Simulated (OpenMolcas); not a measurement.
## Single-point calculation, with input and output: C7H7F (part 1 of 2)

The run: single-point calculation of C7H7F (4-fluorotoluene). Method and program: CASPT2/ANO-RCC-VDZP, DKH2 (OpenMolcas 26.06).

The geometry comes from this level: GFN2-xTB.

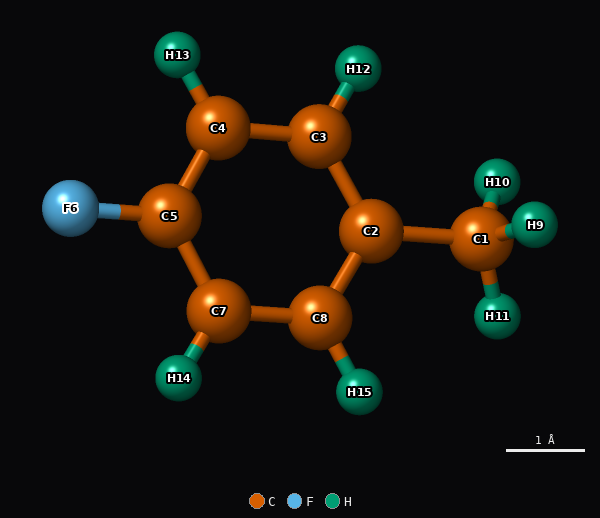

Fig. 1: The structure (ball-and-stick view, seen at a tilt; atoms are numbered from 1 in the order of the input). Bond lengths as drawn: C–C 1.38 to 1.50 Å, C–F 1.35 Å and C–H 1.08 to 1.09 Å.

**The input**
```
* C7H7F CASPT2
>>> EXPORT MOLCAS_PRINT=2
&GATEWAY
Coord
15
bohr
C      1.33805838    -3.89837271     0.87560460
C      0.45081306    -1.27968474     0.26429710
C      1.87931373     0.81237436     0.95820453
C      1.05981510     3.23910396     0.43860543
C     -1.22259611     3.55376226    -0.79188973
F     -2.03916567     5.91813089    -1.31165890
C     -2.69042198     1.51525800    -1.50707548
C     -1.83641695    -0.89554121    -0.96916494
H      0.62799379    -4.46634880     2.72485279
H      3.39030095    -3.98371275     0.92999092
H      0.64857290    -5.24884659    -0.51098194
H      3.66049399     0.54172779     1.91797753
H      2.16018373     4.87069350     0.96899486
H     -4.46173787     1.82562661    -2.46677289
H     -2.96520706    -2.50411388    -1.52100276
Basis
ANO-RCC-VDZP
Group
NoSym
RICD
&SEWARD
&RASSCF
FileOrb
$CurrDir/step2.RasOrb
Spin
1
Nactel
6 0 0
Inactive
26
Ras2
6
OrbListing
Nothing
&CASPT2
Imaginary
0.2
```

Machine: 1 thread of Arm Neoverse V1, 24 GiB of memory available, shared host.

Launched with:
```bash
export MOLCAS_MEM=1860
pymolcas step3.inp > step3.log
```

**Log**
```
--- Start Module: gateway ---

                                              &GATEWAY

                       available to each process: 1.9 GB of memory, 1 thread

++    Symmetry information:
      ---------------------

                    Character Table for C1

                             E
                    a        1  x, y, xy, Rz, z, xz, Ry, yz, Rx, I
--

++    Basis set information:
      ----------------------

      Basis set label: C.ANO-RCC...3S2P1D.

      Electronic valence basis set:
      ------------------
      Associated Effective Charge   6.000000 au
      Associated Actual Charge      6.000000 au
      Nuclear Model: Point charge

      Shell  nPrim  nBasis  Cartesian Spherical Contaminant
         s      14       3        X
         p       9       2        X
         d       4       1                 X

      Basis set label: F.ANO-RCC...3S2P1D.

      Electronic valence basis set:
      ------------------
      Associated Effective Charge   9.000000 au
      Associated Actual Charge      9.000000 au
      Nuclear Model: Point charge

      Shell  nPrim  nBasis  Cartesian Spherical Contaminant
         s      14       3        X
         p       9       2        X
         d       4       1                 X

      Basis set label: C.ANO-RCC...3S2P1D.

      Electronic valence basis set:
      ------------------
      Associated Effective Charge   6.000000 au
      Associated Actual Charge      6.000000 au
      Nuclear Model: Point charge

      Shell  nPrim  nBasis  Cartesian Spherical Contaminant
         s      14       3        X
         p       9       2        X
         d       4       1                 X

      Basis set label: H.ANO-RCC...2S1P.

      Electronic valence basis set:
      ------------------
      Associated Effective Charge   1.000000 au
      Associated Actual Charge      1.000000 au
      Nuclear Model: Point charge

      Shell  nPrim  nBasis  Cartesian Spherical Contaminant
         s       8       2        X
         p       4       1        X
--

++    Molecular structure info:
      -------------------------

                    ************************************************
                    **** Cartesian Coordinates / bohr, angstrom ****
                    ************************************************

     Center  Label                x              y              z                     x              y              z
        1      C1               1.338058      -3.898373       0.875605              0.708070      -2.062930       0.463350
        2      C2               0.450813      -1.279685       0.264297              0.238560      -0.677180       0.139860
        3      C3               1.879314       0.812374       0.958205              0.994490       0.429890       0.507060
        4      C4               1.059815       3.239104       0.438605              0.560830       1.714060       0.232100
        5      C5              -1.222596       3.553762      -0.791890             -0.646970       1.880570      -0.419050
        6      F6              -2.039166       5.918131      -1.311659             -1.079080       3.131740      -0.694100
        7      C7              -2.690422       1.515258      -1.507075             -1.423710       0.801840      -0.797510
        8      C8              -1.836417      -0.895541      -0.969165             -0.971790      -0.473900      -0.512860
        9      H9               0.627994      -4.466349       2.724853              0.332320      -2.363490       1.441930
       10      H10              3.390301      -3.983713       0.929991              1.794070      -2.108090       0.492130
       11      H11              0.648573      -5.248847      -0.510982              0.343210      -2.777570      -0.270400
       12      H12              3.660494       0.541728       1.917978              1.937050       0.286670       1.014950
       13      H13              2.160184       4.870693       0.968995              1.143120       2.577460       0.512770
       14      H14             -4.461738       1.825627      -2.466773             -2.361050       0.966080      -1.305360
       15      H15             -2.965207      -2.504114      -1.521003             -1.569120      -1.325120      -0.804880

                    ***************************************
                    *    InterNuclear Distances / bohr    *
                    ***************************************

               1 C1            2 C2            3 C3            4 C4            5 C5            6 F6
    1 C1       0.000000
    2 C2       2.831683        0.000000
    3 C3       4.742459        2.626563        0.000000
    4 C4       7.156253        4.562973        2.613537        0.000000
    5 C5       8.054303        5.222838        4.494428        2.611997        0.000000
    6 F6      10.609124        7.777672        6.824625        4.454693        2.554836        0.000000
    7 C7       7.156341        4.562546        5.239669        4.563069        2.611801        4.455066
    8 C8       4.743149        2.626864        4.520883        5.240732        4.494942        6.825287
    9 H9       2.060706        4.029957        5.705415        8.049062        8.950662       11.456203
   10 H10      2.054736        4.049136        5.028551        7.605373        9.003178       11.513063
   11 H11      2.054700        4.049001        6.357014        8.550798        9.003672       11.513749
   12 H12      5.118080        4.044039        2.041327        4.028388        6.345101        8.474809
   13 H13      8.808015        6.422281        4.068041        2.038188        4.034628        4.892141
   14 H14      8.807570        6.421437        7.277780        6.397397        4.035310        4.894051
   15 H15      5.119158        4.044220        6.372986        7.281855        6.345562        8.475588

               7 C7            8 C8            9 H9           10 H10          11 H11          12 H12
    7 C7       0.000000
    8 C8       2.613546        0.000000
    9 H9       8.043676        5.698224        0.000000
   10 H10      8.552962        6.360989        3.329385        0.000000
   11 H11      7.608824        5.033525        3.329167        3.345749        0.000000
   12 H12      7.280995        6.373175        5.909986        4.639907        6.964357        0.000000
   13 H13      6.396737        7.278650        9.623461        8.939531       10.338297        4.678829
   14 H14      2.038359        4.066927        9.614952       10.341225        8.943633        9.319071
   15 H15      4.028778        2.041127        5.898199        6.970586        4.648990        8.062484

              13 H13          14 H14          15 H15
   13 H13      0.000000
   14 H14      8.057715        0.000000
   15 H15      9.319737        4.677685        0.000000

                    *******************************************
                    *    InterNuclear Distances / angstrom    *
                    *******************************************

               1 C1            2 C2            3 C3            4 C4            5 C5            6 F6
    1 C1       0.000000
    2 C2       1.498462        0.000000
    3 C3       2.509601        1.389917        0.000000
    4 C4       3.786926        2.414621        1.383024        0.000000
    5 C5       4.262154        2.763807        2.378349        1.382209        0.000000
    6 F6       5.614107        4.115767        3.611436        2.357322        1.351961        0.000000
    7 C7       3.786973        2.414395        2.772714        2.414672        1.382105        2.357519
    8 C8       2.509967        1.390077        2.392348        2.773276        2.378621        3.611786
    9 H9       1.090478        2.132562        3.019176        4.259380        4.736486        6.062361
   10 H10      1.087320        2.142711        2.660995        4.024590        4.764277        6.092450
   11 H11      1.087300        2.142639        3.363987        4.524887        4.764538        6.092813
   12 H12      2.708371        2.140013        1.080224        2.131731        3.357683        4.484676
   13 H13      4.661001        3.398525        2.152715        1.078562        2.135033        2.588809
   14 H14      4.660765        3.398078        3.851235        3.385357        2.135394        2.589820
   15 H15      2.708942        2.140109        3.372439        3.853392        3.357927        4.485088

               7 C7            8 C8            9 H9           10 H10          11 H11          12 H12
    7 C7       0.000000
    8 C8       1.383029        0.000000
    9 H9       4.256530        3.015370        0.000000
   10 H10      4.526033        3.366090        1.761835        0.000000
   11 H11      4.026416        2.663627        1.761719        1.770494        0.000000
   12 H12      3.852936        3.372539        3.127430        2.455333        3.685379        0.000000
   13 H13      3.385008        3.851696        5.092516        4.730596        5.470791        2.475930
   14 H14      1.078653        2.152125        5.088013        5.472341        4.732767        4.931440
   15 H15      2.131937        1.080118        3.121192        3.688675        2.460139        4.266483

              13 H13          14 H14          15 H15
   13 H13      0.000000
   14 H14      4.263959        0.000000
   15 H15      4.931793        2.475324        0.000000

                    **************************************
                    *    Valence Bond Angles / degree    *
                    **************************************
                          Atom centers                 Phi
                      2 C2       1 C1       9 H9       109.92
                      2 C2       1 C1      10 H10      110.92
                      2 C2       1 C1      11 H11      110.92
                      9 H9       1 C1      10 H10      108.00
                      9 H9       1 C1      11 H11      107.99
                     10 H10      1 C1      11 H11      109.01
                      1 C1       2 C2       3 C3       120.61
                      1 C1       2 C2       8 C8       120.63
                      3 C3       2 C2       8 C8       118.76
                      2 C2       3 C3       4 C4       121.10
                      2 C2       3 C3      12 H12      119.55
                      4 C4       3 C3      12 H12      119.35
                      3 C3       4 C4       5 C5       118.65
                      3 C3       4 C4      13 H13      121.48
                      5 C5       4 C4      13 H13      119.86
                      4 C4       5 C5       6 F6       119.12
                      4 C4       5 C5       7 C7       121.74
                      6 F6       5 C5       7 C7       119.14
                      5 C5       7 C7       8 C8       118.68
                      5 C5       7 C7      14 H14      119.90
                      8 C8       7 C7      14 H14      121.42
                      2 C2       8 C8       7 C7       121.07
                      2 C2       8 C8      15 H15      119.55
                      7 C7       8 C8      15 H15      119.38

           ***************************************************************
           *              Valence Dihedral Angles / degree               *
           ***************************************************************
                    Atom centers                       Phi1     Phi2     Theta
           3 C3       2 C2       1 C1       9 H9        120.61   109.92    89.75
           3 C3       2 C2       1 C1      10 H10       120.61   110.92   -29.61
           3 C3       2 C2       1 C1      11 H11       120.61   110.92  -150.91
           8 C8       2 C2       1 C1       9 H9        120.63   109.92   -89.16
           8 C8       2 C2       1 C1      10 H10       120.63   110.92   151.48
           8 C8       2 C2       1 C1      11 H11       120.63   110.92    30.19
           1 C1       2 C2       3 C3       4 C4        120.61   121.10  -178.98
           1 C1       2 C2       3 C3      12 H12       120.61   119.55     1.07
           8 C8       2 C2       3 C3      12 H12       118.76   119.55   180.00
           1 C1       2 C2       8 C8       7 C7        120.63   121.07   178.99
           1 C1       2 C2       8 C8      15 H15       120.63   119.55    -1.13
           3 C3       2 C2       8 C8       7 C7        118.76   121.07     0.07
           3 C3       2 C2       8 C8      15 H15       118.76   119.55   179.94
           4 C4       3 C3       2 C2       8 C8        121.10   118.76    -0.06
           2 C2       3 C3       4 C4       5 C5        121.10   118.65     0.02
           2 C2       3 C3       4 C4      13 H13       121.10   121.48  -179.90
          12 H12      3 C3       4 C4      13 H13       119.35   121.48     0.05
           5 C5       4 C4       3 C3      12 H12       118.65   119.35   179.96
           3 C3       4 C4       5 C5       6 F6        118.65   119.12  -179.91
           3 C3       4 C4       5 C5       7 C7        118.65   121.74     0.02
           6 F6       5 C5       4 C4      13 H13       119.12   119.86     0.00
           7 C7       5 C5       4 C4      13 H13       121.74   119.86   179.94
           4 C4       5 C5       7 C7       8 C8        121.74   118.68    -0.01
           4 C4       5 C5       7 C7      14 H14       121.74   119.90  -179.93
           6 F6       5 C5       7 C7       8 C8        119.14   118.68   179.92
           6 F6       5 C5       7 C7      14 H14       119.14   119.90     0.00
           5 C5       7 C7       8 C8      15 H15       118.68   119.38  -179.91
          14 H14      7 C7       8 C8      15 H15       121.42   119.38     0.01
           2 C2       8 C8       7 C7       5 C5        121.07   118.68    -0.03
           2 C2       8 C8       7 C7      14 H14       121.07   121.42   179.88
--

            Nuclear Potential Energy            342.30898957 au

--- Stop Module: gateway /rc=_RC_ALL_IS_WELL_ ---

--- Start Module: seward ---

                                              &SEWARD

                       available to each process: 1.9 GB of memory, 1 thread

               SEWARD will generate:
                  Multipole Moment integrals up to order  2
                  Kinetic Energy integrals
                  Nuclear Attraction integrals (point charge)
                  One-Electron Hamiltonian integrals
                  Velocity integrals
                  Relativistic Douglas-Kroll-Hess integrals:
                    - Parametrization         : EXP
                    - DKH order of Hamiltonian: 2
                    - DKH order of Properties : 0
                         - multipole moment operators
                         - electric potential operators
                         - contact operators
                  Orbital angular momentum around ( -0.4354   1.2718  -0.2875 )
                  Velocity quadrupole around ( -0.4354   1.2718  -0.2875 )
                  Atomic mean-field integrals
                  RI decomposed two-electron repulsion integrals stored Cholesky style
                   - acCD auxiliary basis
                   - CD Threshold:   1.00E-04

                   Integrals are discarded if absolute value <: 1.00E-14
                   Integral cutoff threshold is set to       <: 1.00E-16

            Nuclear Potential Energy            342.30898957 au

      Basis set specifications :
      Symmetry species         a
      Basis functions          147

--- Stop Module: seward /rc=_RC_ALL_IS_WELL_ ---
--- Module seward spent 8 seconds ---

--- Start Module: rasscf ---

                                              &RASSCF

                       available to each process: 1.9 GB of memory, 1 thread

      Header of the ONEINT file:
      --------------------------

      OrdInt status: non-squared
```

The OpenMolcas run behind this (15 atoms in its input) took 26 s of wall time on one thread of Arm Neoverse V1. The machine was shared with other jobs, which can slow a run.
